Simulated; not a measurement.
# GaH5O2S: the cost of one run

Program: an electronic-structure code. Level of theory: RKS B3LYP-D4/def2-SVP. These are calculated values, not measurements.

## 1. Starting point

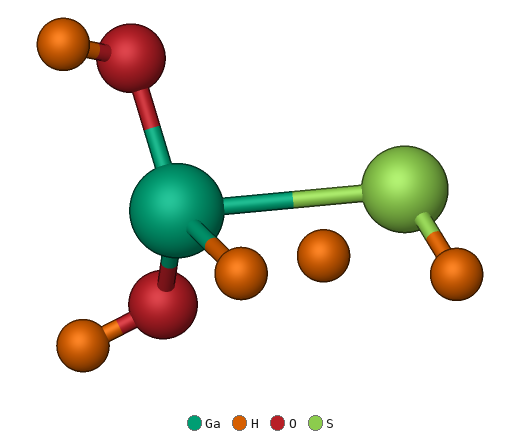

The starting structure, seen from a chosen angle (gallium teal, hydrogen orange, oxygen red, sulfur green).

As a file:

```xyz
9

Ga    0.0000    0.0000    0.0000
H     0.0000    0.0000    1.9200
O     1.5501    0.0000   -0.8950
H     1.8500   -0.9519   -1.0499
O    -1.5501    0.0000   -0.8950
H    -2.0598   -0.8467   -0.6865
S     0.1152    2.4362    0.8104
H     0.6677    2.4753    2.0961
H     0.0464    0.9814    1.9671
```

## 2. A restrained relaxation towards end A

Springs on the bonds that form and break draw the guess towards this end; the thresholds are loose.

input.yaml reads:

```yaml
crystal:
  periodic: [false, false, false]
  atoms:
    - { symbol: Ga, position_ang: [0.0, 0.0, 0.0] }
    - { symbol: H, position_ang: [0.0, 0.0, 1.92] }
    - { symbol: O, position_ang: [1.5501, 0.0, -0.895] }
    - { symbol: H, position_ang: [1.85, -0.9519, -1.0499] }
    - { symbol: O, position_ang: [-1.5501, 0.0, -0.895] }
    - { symbol: H, position_ang: [-2.0598, -0.8467, -0.6865] }
    - { symbol: S, position_ang: [0.1152, 2.4362, 0.8104] }
    - { symbol: H, position_ang: [0.6677, 2.4753, 2.0961] }
    - { symbol: H, position_ang: [0.0464, 0.9814, 1.9671] }
basis:
  gaussian: { orbitals: def2-SVP }
hamiltonian:
  xc: b3lyp
  dispersion: d4
relax:
  f_tol: 0.15
  max_steps: 25
  restrain:
    - { distance: [0, 6], at: 3.47, k: 30.0 }
    - { distance: [8, 1], at: 1.86, k: 30.0 }
    - { distance: [0, 1], at: 1.57, k: 30.0 }
    - { distance: [8, 6], at: 1.4, k: 30.0 }
```

Started as:

```
$ dft run input.yaml --threads 2 --pin off --max-ram 3072MiB --backend cpu --events-out ev --progress --plain --runs-dir out
```

**Question.** How long does this run take on 2 threads of Arm Neoverse N1, shared host, and how much memory does it need?

About 73 s, with a peak of 0.24 GiB.
